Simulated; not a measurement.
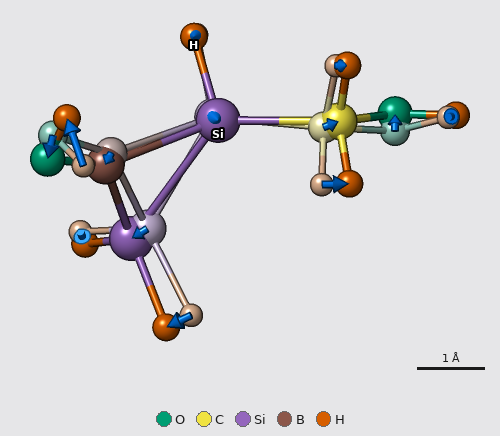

This is a relaxation of CH7BO2Si2. The starting structure is drawn faded, the final one solid; blue arrows show the displacements, at their true length. The two geometries are superimposed by the best rigid fit.

Style: ball-and-stick. Shown from a free direction.

The run was meant to prepare an end point of a later path (torsion) calculation, from a guessed geometry; whether the relaxed structure still is that end point isn't judged here.

These are results of RKS PBE0-D4/def2-SVP, not measurements.

The input:
```yaml
crystal:
  periodic: [false, false, false]
  atoms:
    - { symbol: O, position_ang: [0.6021, -1.7761, 2.0388] }
    - { symbol: C, position_ang: [0.1651, -0.455, 1.607] }
    - { symbol: Si, position_ang: [0.77311, 0.84, 2.81685] }
    - { symbol: Si, position_ang: [2.51319, 1.71466, 2.431] }
    - { symbol: B, position_ang: [0.8099, 2.67581, 2.04489] }
    - { symbol: O, position_ang: [0.06644, 3.85653, 1.54994] }
    - { symbol: H, position_ang: [0.015, -2.3725, 1.5289] }
    - { symbol: H, position_ang: [0.50809, -0.18975, 0.62578] }
    - { symbol: H, position_ang: [-0.98808, -0.45731, 1.58074] }
    - { symbol: H, position_ang: [0.2696, 0.77384, 4.22896] }
    - { symbol: H, position_ang: [3.1641, 1.31466, 1.07536] }
    - { symbol: H, position_ang: [3.27325, 2.35303, 3.45977] }
    - { symbol: H, position_ang: [-0.07783, 3.69276, 0.55089] }
basis:
  gaussian: { orbitals: def2-SVP }
hamiltonian:
  xc: pbe0
  dispersion: d4
relax:
  f_tol: 0.015
  max_steps: 40
output:
  orbitals: {}
```

Launched with:
```bash
dft run input.yaml --threads 2 --pin off --max-ram 3072MiB --backend cpu --events-out ev --progress --plain --runs-dir out
```

Question: Describe the change and its energy.

Answer: The largest move after the best rigid fit is that of H13, 0.78 Å. Largest moves by element: H 0.78 Å, O 0.37 Å, Si 0.35 Å, C 0.25 Å, B 0.21 Å. Near-neighbour distances that change, for instance: Si3–Si4 1.985 → 2.323 Å, B5–O6 1.480 → 1.337 Å, Si4–H12 1.430 → 1.494 Å, Si4–H11 1.556 → 1.499 Å. Bond angles that change, for instance: B5–Si4–H12 112.2° → 131.3°, C2–Si3–B5 113.1° → 130.9°, C2–Si3–Si4 117.6° → 128.8°. Among other motions, torsion angles change about B5–O6 by about 80°. Over 16 accepted moves (18 points after the start) the energy falls by 2.450 eV. Largest force component: 6.6 eV/Å at the start, 0.011 eV/Å at the end. The line search rejected the trial steps at points 7, 9 of the run, counted from 0. The forces were under the threshold at step 13 (counted from 0), but the run went on from there. The run took 93 s on 2 threads of AMD EPYC 7R43 64-Core Processor (Zen 3), on a shared host, peak memory 0.32 GiB.
